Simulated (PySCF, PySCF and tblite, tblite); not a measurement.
**C3H9Se+: a path driven as pyramidal inversion, and NMR exchange**

How fast is pyramidal inversion in C3H9Se+ (`C[Se+](C)C`), and when do the exchanging lines merge?

Computed with tblite 0.8.0 (tight binding) and PySCF 2.14.0 (DFT, with response routines of our own); each step states its level. Atoms count from 0 throughout.

## 1. The molecule as given

13 atoms, charge 1, multiplicity 1; geometry from: force field or distance geometry start.

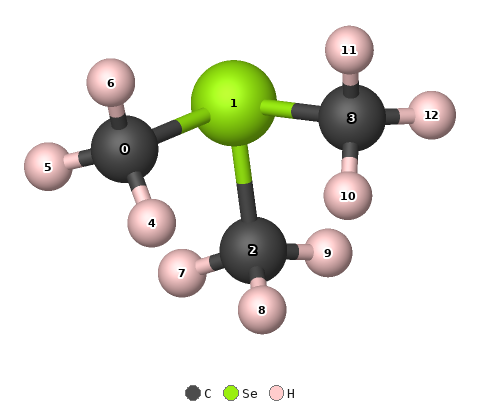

The starting geometry (carbon dark grey, selenium green, hydrogen pink), atoms numbered.

## 2. GFN2-xTB relaxation, start minimum

What the job is given:

```
{"job": {"xc": "GFN2-xTB", "basis": "xTB", "kind": "relax"}, "charge": 1, "multiplicity": 1}
C      1.520800    -0.078400    -0.625200
Se    -0.399300    -0.102300    -1.054600
C     -0.767200     1.435700     0.088500
C     -0.796100    -1.372500     0.371800
H      1.683300     0.035700     0.473300
H      1.983600     0.773000    -1.158600
H      1.977300    -1.019600    -0.971600
H     -0.396900     2.361400    -0.410200
H     -0.285600     1.341500     1.079300
H     -1.877600     1.524400     0.230100
H     -0.309900    -1.090000     1.331300
H     -0.438700    -2.389100     0.083900
H     -1.898300    -1.419300     0.544300
```

Run with:

```bash
> OMP_NUM_THREADS=1 python ens_run.py task.json out
```

This one command runs the whole study; its stages follow in the order run.

The log of the run:

```text
step      E/eV     max force
  0    -373.49923    1.729
  1    -373.61324    1.279
  2    -373.66612    0.507
  3    -373.67287    0.261
  4    -373.67806    0.130
  5    -373.68027    0.154
  6    -373.68726    0.192
  7    -373.69174    0.229
  8    -373.69682    0.232
  9    -373.70183    0.210
 10    -373.70732    0.209
 11    -373.71116    0.150
 12    -373.71279    0.081
 13    -373.71346    0.062
 14    -373.71405    0.071
 15    -373.71454    0.048
 16    -373.71478    0.030
 17    -373.71487    0.021
 18    -373.71494    0.028
 19    -373.71502    0.025
 20    -373.71507    0.015
 21    -373.71508    0.003
 22    -373.71508    0.001
```

Gain 0.216 eV; displacement 0.09 Å root mean square.

## 3. Relaxed scan, inversion

What the job is given:

```
{"job": {"xc": "GFN2-xTB", "basis": "xTB", "coordinate": [["t", [3, 0, 2, 1], 0.3333333333333333], ["t", [0, 2, 3, 1], 0.3333333333333333], ["t", [2, 3, 0, 1], 0.3333333333333333]], "kind": "drive"}, "charge": 1, "multiplicity": 1}
C      1.578362    -0.077544    -0.634019
Se    -0.339203    -0.090402    -0.896922
C     -0.798913     1.498940     0.107528
C     -0.822447    -1.432609     0.411304
H      1.808684     0.029457     0.424552
H      2.001763     0.752334    -1.197714
H      1.988454    -1.010813    -1.016740
H     -0.439743     2.370837    -0.436956
H     -0.345508     1.458899     1.096427
H     -1.883022     1.556366     0.191735
H     -0.366431    -1.198244     1.371641
H     -0.479156    -2.403580     0.057649
H     -1.907229    -1.453155     0.503787
```

The log of the run:

```text
point  coordinate     E/eV
  0    -39.300     -373.58046
  1    -29.300     -373.20777
  2    -18.100     -372.69234
  3     -4.400     -372.09354
  4     18.100     -372.51637
  5     29.400     -373.04787
  6     39.000     -373.39914
  7     46.500     -373.49535
```

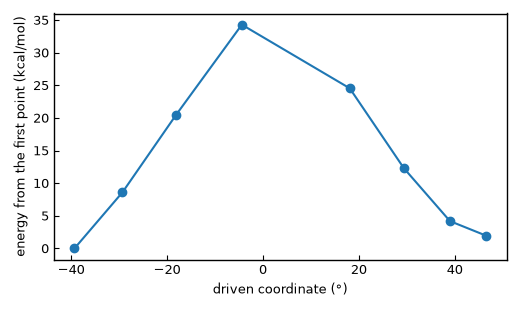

Energy along the scan.

## 4. Nudged elastic band, leg 1

Changed since step 3:

```diff
@@ -1,2 +1,2 @@
-{"job": {"xc": "GFN2-xTB", "basis": "xTB", "coordinate": [["t", [3, 0, 2, 1], 0.3333333333333333], ["t", [0, 2, 3, 1], 0.3333333333333333], ["t", [2, 3, 0, 1], 0.3333333333333333]], "kind": "drive"}, "charge": 1, "multiplicity": 1}
+{"job": {"xc": "GFN2-xTB", "basis": "xTB", "kind": "neb"}, "charge": 1, "multiplicity": 1}
 C      1.578362    -0.077544    -0.634019
```

The log of the run:

```text
image   E - E0 / eV
  0       0.0000
  1       0.0993
  2       0.4903
  3       0.2596
  4       0.1127
  5       0.0283
  6       0.0000
```

The run did not converge, so its numbers are no properties of the molecule.

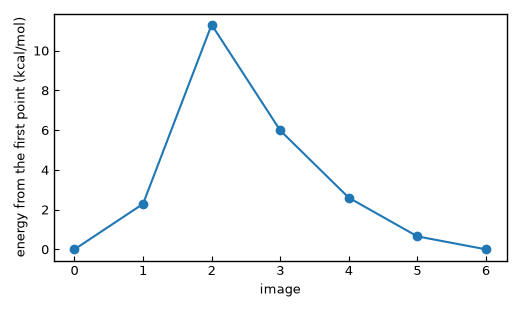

Energy along the band.

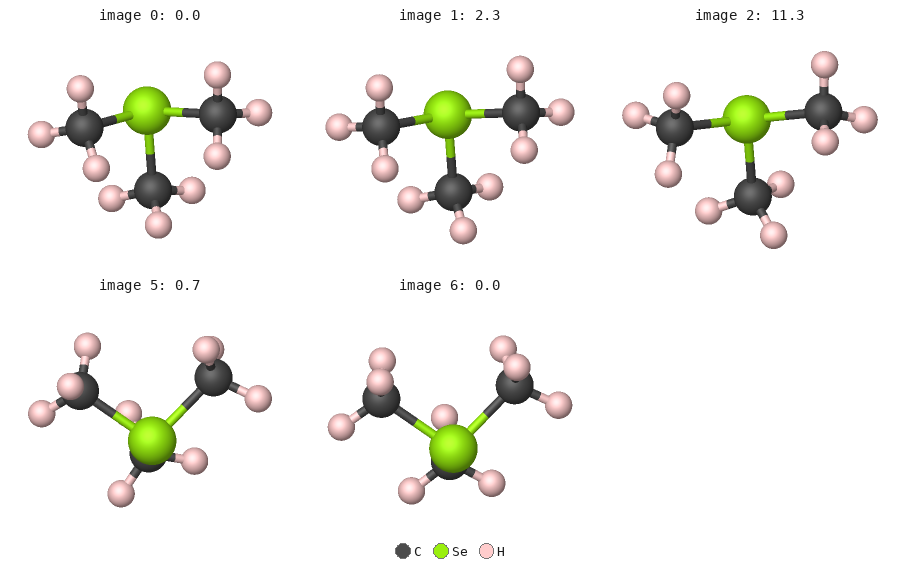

Images along the band, with energies in kcal/mol.

## 5. Saddle search, leg 1

What the job is given:

```
{"job": {"xc": "GFN2-xTB", "basis": "xTB", "kind": "saddle"}, "charge": 1, "multiplicity": 1}
C      1.840694    -0.085248    -0.671868
Se    -0.017820    -0.005853    -0.052214
C     -0.894154     1.731555     0.189619
C     -0.925029    -1.641377     0.537271
H      2.564565    -0.011518     0.138421
H      1.943833     0.743346    -1.369498
H      1.926709    -1.036918    -1.192192
H     -0.497515     2.363592    -0.602364
H     -0.713660     2.168207     1.171037
H     -1.953711     1.540200     0.031850
H     -0.748227    -1.874776     1.586418
H     -0.544495    -2.427808    -0.111358
H     -1.981190    -1.463401     0.344878
```

The log of the run:

```text
step      E/eV     max force
  0    -372.09354   1.9685
  1    -371.96718   0.2149
  2    -371.96961   0.1474
  3    -371.96967   0.0216
  4    -371.96969   0.0014
  5    -371.68554   1.5098
  6    -371.96175   0.3971
  7    -371.97187   0.0907
  8    -371.97223   0.0062
  9    -371.97227   0.0191
 10    -371.97237   0.0506
 11    -371.97253   0.0176
 12    -371.97263   0.0639
 13    -371.97273   0.0102
 14    -371.97292   0.0276
 15    -371.97282   0.0083
 16    -371.97294   0.0063
 17    -371.97311   0.0162
 18    -371.97325   0.0255
 19    -371.97334   0.0281
 20    -371.97346   0.0322
 21    -371.97360   0.0135
 22    -371.97368   0.0294
 23    -371.97367   0.0375
 24    -371.97374   0.0432
 25    -371.97360   0.0622
 26    -371.97385   0.0014
lowest wavenumbers (cm-1): -487.0 42.9 44.7 46.3 142.3 142.4
```

Point group C3h; 1 imaginary mode, 487i cm⁻¹, carried by Se1, C3, C0, C2. Steps downhill from it reached both ends.

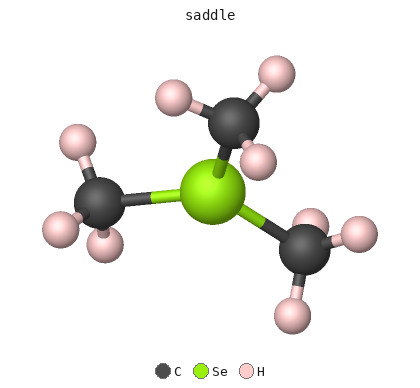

The saddle point.

## 6. DFT refinement, start: B3LYP-D3(BJ)/def2-SVP

What the job is given:

```
{"job": {"xc": "B3LYP", "basis": "def2-SVP", "kind": "refine"}, "charge": 1, "multiplicity": 1}
C      1.578362    -0.077544    -0.634019
Se    -0.339203    -0.090402    -0.896922
C     -0.798913     1.498940     0.107528
C     -0.822447    -1.432609     0.411304
H      1.808684     0.029457     0.424552
H      2.001763     0.752334    -1.197714
H      1.988454    -1.010813    -1.016740
H     -0.439743     2.370837    -0.436956
H     -0.345508     1.458899     1.096427
H     -1.883022     1.556366     0.191735
H     -0.366431    -1.198244     1.371641
H     -0.479156    -2.403580     0.057649
H     -1.907229    -1.453155     0.503787
```

The log of the run:

```text
step      E/eV     max force
  0    -68591.70228   0.3733
  1    -68591.73330   0.0309
  2    -68591.73346   0.0071
```

Wall time 24 s (1 thread of Arm Neoverse V1, shared host); peak memory 0.58 GiB.

Gain 0.031 eV; displacement 0.02 Å root mean square.

DFT refinement, saddle of leg 1: B3LYP-D3(BJ)/def2-SVP:

What the job is given:

```
{"job": {"xc": "B3LYP", "basis": "def2-SVP", "kind": "refine"}, "charge": 1, "multiplicity": 1}
C      1.836248    -0.082943    -0.690617
Se     0.000284    -0.000073     0.000716
C     -0.905404     1.733279     0.176179
C     -0.930695    -1.650741     0.514659
H      2.483553     0.495268    -0.034445
H      1.846056     0.299101    -1.709368
H      2.100532    -1.138914    -0.667000
H     -0.188711     2.465949    -0.191406
H     -1.135824     1.905217     1.225621
H     -1.802461     1.723060    -0.439585
H     -0.386604    -2.121993     1.330640
H     -0.998161    -2.299859    -0.355998
H     -1.919202    -1.329363     0.838867
```

The log of the run:

```text
step      E/eV     max force
  0    -68590.14919   0.3458
  1    -68590.16912   0.0536
  2    -68590.16941   0.0046
```

It took 23 s on 1 thread of Arm Neoverse V1, shared host; peak memory 0.58 GiB.

Relaxing gained 0.020 eV and moved the atoms by 0.02 Å on average (rms).

## 7. Shieldings, start: PBE0/pcSseg-1

What the job is given:

```
{"job": {"kind": "nmr", "xc": "PBE0", "basis": "pcSseg-1", "pop": false}, "charge": 1, "multiplicity": 1}
C      1.598148    -0.077706    -0.631622
Se    -0.336589    -0.089497    -0.889714
C     -0.803820     1.515654     0.117706
C     -0.827575    -1.446588     0.424534
H      1.824224     0.030519     0.437065
H      1.997051     0.764321    -1.213022
H      1.983597    -1.026211    -1.028970
H     -0.433824     2.376537    -0.455117
H     -0.344278     1.469655     1.113503
H     -1.899606     1.549413     0.183037
H     -0.365392    -1.204928     1.390402
H     -0.472696    -2.412417     0.040670
H     -1.923628    -1.448265     0.493802
```

The log of the run:

```text
coarse grid: 45120 points
cycle   1  E = -2520.2672200867  dE = -6.748e-01  |g| = 8.130e-01  |ddm| = 3.114e+00
cycle   2  E = -2520.2468392013  dE =  2.038e-02  |g| = 7.474e-01  |ddm| = 1.048e+00
cycle   3  E = -2520.3135648083  dE = -6.673e-02  |g| = 1.235e-01  |ddm| = 7.078e-01
cycle   4  E = -2520.3162924241  dE = -2.728e-03  |g| = 2.731e-02  |ddm| = 1.245e-01
cycle   5  E = -2520.3164897944  dE = -1.974e-04  |g| = 2.504e-03  |ddm| = 2.163e-02
cycle   6  E = -2520.3164910364  dE = -1.242e-06  |g| = 8.649e-04  |ddm| = 3.660e-03
final grid: 95048 points
cycle   7  E = -2520.3165014015  dE = -9.644e-08  |g| = 7.151e-04  |ddm| = 1.846e-03
cycle   8  E = -2520.3165014323  dE = -3.079e-08  |g| = 7.153e-04  |ddm| = 1.549e-03
cycle   9  E = -2520.3165015299  dE = -9.757e-08  |g| = 9.397e-05  |ddm| = 7.585e-04
cycle  10  E = -2520.3165015312  dE = -1.332e-09  |g| = 1.027e-05  |ddm| = 6.639e-05
cycle  11  E = -2520.3165015313  dE = -3.138e-11  |g| = 8.950e-07  |ddm| = 9.034e-06
converged SCF energy = -2520.3165015313

GIAO shielding tensors (ppm)
atom      isotropic    diamagn.    paramagn.     s11        s22        s33       span
  0 C      155.026     250.719     -95.693    138.455    139.372    187.251     48.796
  1 Se    1503.808    3000.311   -1496.503   1321.553   1594.928   1594.943    273.389
  2 C      155.032     250.721     -95.689    138.485    139.359    187.253     48.768
  3 C      155.025     250.720     -95.695    138.453    139.373    187.249     48.796
  4 H       28.798      29.947      -1.149     23.825     26.353     36.216     12.392
  5 H       28.371      28.323       0.048     22.959     24.937     37.217     14.257
  6 H       28.370      28.321       0.049     22.957     24.934     37.217     14.260
  7 H       28.371      28.323       0.048     22.959     24.936     37.218     14.259
  8 H       28.798      29.949      -1.151     23.826     26.352     36.216     12.390
  9 H       28.371      28.323       0.048     22.959     24.936     37.218     14.259
 10 H       28.798      29.948      -1.150     23.825     26.353     36.216     12.391
 11 H       28.370      28.321       0.048     22.957     24.934     37.217     14.259
 12 H       28.371      28.324       0.047     22.959     24.937     37.217     14.258
```

It took 12 s on 1 thread of Arm Neoverse V1, shared host; peak memory 0.79 GiB.

This run: HOMO -14.09 eV, LUMO -5.12 eV.

## 8. Shieldings, saddle of leg 1: PBE0/pcSseg-1

What the job is given:

```
{"job": {"kind": "nmr", "xc": "PBE0", "basis": "pcSseg-1", "pop": false}, "charge": 1, "multiplicity": 1}
C      1.834297    -0.076865    -0.690727
Se     0.000590    -0.000080     0.001096
C     -0.910309     1.728102     0.175409
C     -0.923549    -1.651606     0.516119
H      2.480706     0.487318    -0.009430
H      1.830415     0.314602    -1.714102
H      2.078608    -1.147598    -0.675299
H     -0.173296     2.454440    -0.192898
H     -1.134429     1.892116     1.235286
H     -1.801290     1.709953    -0.461994
H     -0.370265    -2.110685     1.342900
H     -0.996639    -2.292101    -0.369836
H     -1.915226    -1.309609     0.841740
```

The log of the run:

```text
coarse grid: 45120 points
cycle   1  E = -2520.2323891351  dE = -6.720e-01  |g| = 7.389e-01  |ddm| = 3.065e+00
cycle   2  E = -2520.2294472095  dE =  2.942e-03  |g| = 5.799e-01  |ddm| = 6.498e-01
cycle   3  E = -2520.2588108880  dE = -2.936e-02  |g| = 1.112e-01  |ddm| = 4.674e-01
cycle   4  E = -2520.2605140081  dE = -1.703e-03  |g| = 1.470e-02  |ddm| = 1.015e-01
cycle   5  E = -2520.2605705449  dE = -5.654e-05  |g| = 1.935e-03  |ddm| = 1.345e-02
cycle   6  E = -2520.2605713403  dE = -7.954e-07  |g| = 5.577e-04  |ddm| = 2.341e-03
final grid: 95048 points
cycle   7  E = -2520.2605798833  dE = -1.595e-08  |g| = 6.242e-04  |ddm| = 1.480e-03
cycle   8  E = -2520.2605798767  dE =  6.628e-09  |g| = 7.502e-04  |ddm| = 1.356e-03
cycle   9  E = -2520.2605799626  dE = -8.590e-08  |g| = 5.316e-05  |ddm| = 6.512e-04
cycle  10  E = -2520.2605799633  dE = -6.985e-10  |g| = 7.081e-06  |ddm| = 4.664e-05
converged SCF energy = -2520.2605799633

GIAO shielding tensors (ppm)
atom      isotropic    diamagn.    paramagn.     s11        s22        s33       span
  0 C      147.825     249.557    -101.732    111.552    140.795    191.129     79.578
  1 Se    1812.968    3006.740   -1193.773   1052.837   2192.786   2193.279   1140.442
  2 C      147.840     249.558    -101.718    111.566    140.821    191.132     79.566
  3 C      147.831     249.559    -101.728    111.556    140.807    191.129     79.574
  4 H       27.231      28.277      -1.047     21.085     24.788     35.819     14.734
  5 H       27.225      28.278      -1.053     21.077     24.786     35.812     14.736
  6 H       28.238      28.545      -0.307     22.751     25.095     36.869     14.118
  7 H       28.239      28.546      -0.308     22.751     25.096     36.869     14.119
  8 H       27.215      28.273      -1.057     21.060     24.781     35.804     14.744
  9 H       27.242      28.284      -1.043     21.102     24.793     35.829     14.727
 10 H       27.214      28.272      -1.057     21.058     24.783     35.803     14.745
 11 H       27.241      28.283      -1.042     21.104     24.790     35.828     14.724
 12 H       28.239      28.547      -0.308     22.751     25.096     36.870     14.119
```

Wall time 11 s (1 thread of Arm Neoverse V1, shared host); peak memory 0.79 GiB.

In short: HOMO -11.91 eV, LUMO -6.62 eV.

## 9. Kinetics and line shapes

What the job is given:

```
{"job": {"smiles": "C[Se+](C)C", "charge": 1, "mult": 1, "motion": "inversion", "what": "onium", "atoms": [1], "drives": [{"terms": [["t", [3, 0, 2, 1], 0.3333333333333333], ["t", [0, 2, 3, 1], 0.3333333333333333], ["t", [2, 3, 0, 1], 0.3333333333333333]], "neg": true, "n": 8}], "study": "path", "level": {"kind": "nmr", "xc": "PBE0", "basis": "pcSseg-1"}, "fields": [60, 100, 500], "first": 4, "seed": 727, "refine": {"xc": "B3LYP", "basis": "def2-SVP"}, "kind": "path"}, "charge": 1, "multiplicity": 1}
C      1.578362    -0.077544    -0.634019
Se    -0.339203    -0.090402    -0.896922
C     -0.798913     1.498940     0.107528
C     -0.822447    -1.432609     0.411304
H      1.808684     0.029457     0.424552
H      2.001763     0.752334    -1.197714
H      1.988454    -1.010813    -1.016740
H     -0.439743     2.370837    -0.436956
H     -0.345508     1.458899     1.096427
H     -1.883022     1.556366     0.191735
H     -0.366431    -1.198244     1.371641
H     -0.479156    -2.403580     0.057649
H     -1.907229    -1.453155     0.503787
```

The log of the run:

```text
stationary points (kcal/mol above the start)
  n  kind          group   xTB      DFT    lowest mode
  0  minimum      C3v      0.00     0.00     115.5
  1  saddle       C3h     40.15    35.59    -487.0
  2  minimum      C3v      0.00     0.00     116.7

GFN2-xTB energies: T/K, barrier G, reaction G (kcal/mol), k forward, k back (1/s)
 150.00    38.03     0.00   2.41e-43   2.43e-43
 200.00    37.93     0.00   2.96e-29   2.98e-29
 250.00    37.87     0.00   8.22e-21   8.28e-21
 298.15    37.84     0.00   2.29e-15   2.31e-15
 350.00    37.83     0.01   3.48e-11   3.51e-11
 400.00    37.85     0.01   3.47e-08    3.5e-08
 500.00    37.96     0.01   0.000532   0.000535

B3LYP-D3(BJ)/def2-SVP energies: T/K, barrier G, reaction G (kcal/mol), k forward, k back (1/s)
 150.00    33.95     0.00   2.16e-37   2.18e-37
 200.00    33.85     0.00   8.63e-25   8.68e-25
 250.00    33.78     0.00   3.06e-17   3.09e-17
 298.15    33.75     0.00   2.27e-12   2.28e-12
 350.00    33.75     0.00   1.24e-08   1.25e-08
 400.00    33.77     0.01   5.92e-06   5.96e-06
 500.00    33.88     0.01     0.0325     0.0327

PBE0/pcSseg-1 + D3(BJ) energies: T/K, barrier G, reaction G (kcal/mol), k forward, k back (1/s)
 150.00    33.47     0.00   1.06e-36   1.07e-36
 200.00    33.37     0.00   2.85e-24   2.86e-24
 250.00    33.31     0.00   7.96e-17   8.01e-17
 298.15    33.28     0.00   5.04e-12   5.08e-12
 350.00    33.27     0.00   2.45e-08   2.46e-08
 400.00    33.29     0.01   1.08e-05   1.08e-05
 500.00    33.40     0.01     0.0523     0.0527
```

Barriers by level (kcal/mol; entropies in cal/(mol K)). Zero-point and thermal terms come from xTB in every row. ΔG‡ leaves symmetry out; the rate counts equivalent paths (a factor of 2); effective ΔG‡, where given, is the barrier that would give that rate by Eyring's equation alone:

```csv
level,ΔE‡,with zero-point,ΔH‡,ΔS‡,ΔG‡ (298 K),ΔE of reaction,k at 298 K (1/s),effective ΔG‡
GFN2-xTB,40.15,38.46,38.69,2.9,37.84,0.00,2.3e-15,37.43
B3LYP-D3(BJ)/def2-SVP,36.07,34.38,34.60,2.9,33.75,0.00,2.3e-12,33.34
PBE0/pcSseg-1 + D3(BJ),35.59,33.90,34.13,2.9,33.28,0.00,5e-12,32.87
```

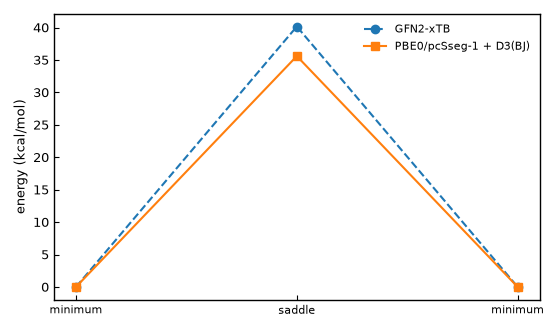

The xTB stationary points, at both levels.

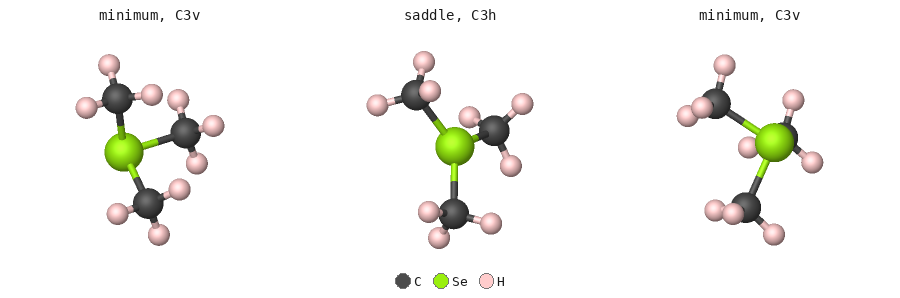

The stationary points in order.

## 10. Summary of results

| quantity | value |
| --- | --- |
| barrier (PBE0/pcSseg-1 + D3(BJ)) | ΔE‡ 35.6, ΔG‡(298 K) 33.3 kcal/mol |
| barrier (GFN2-xTB) | ΔE‡ 40.1 kcal/mol |
| rate at 298 K | 5e-12 s⁻¹ |
| end of the path | the start, renumbered or mirrored |
| stages that failed or stayed incomplete | 1 |

DFT puts the top 35.6 kcal/mol above the start (xTB: 40.1); the rate from the DFT barrier is 5e-12 s⁻¹ at 298 K. An error of 1.4 kcal/mol changes that rate tenfold. No two sites that the motion interchanges differ enough in shielding to show exchange.
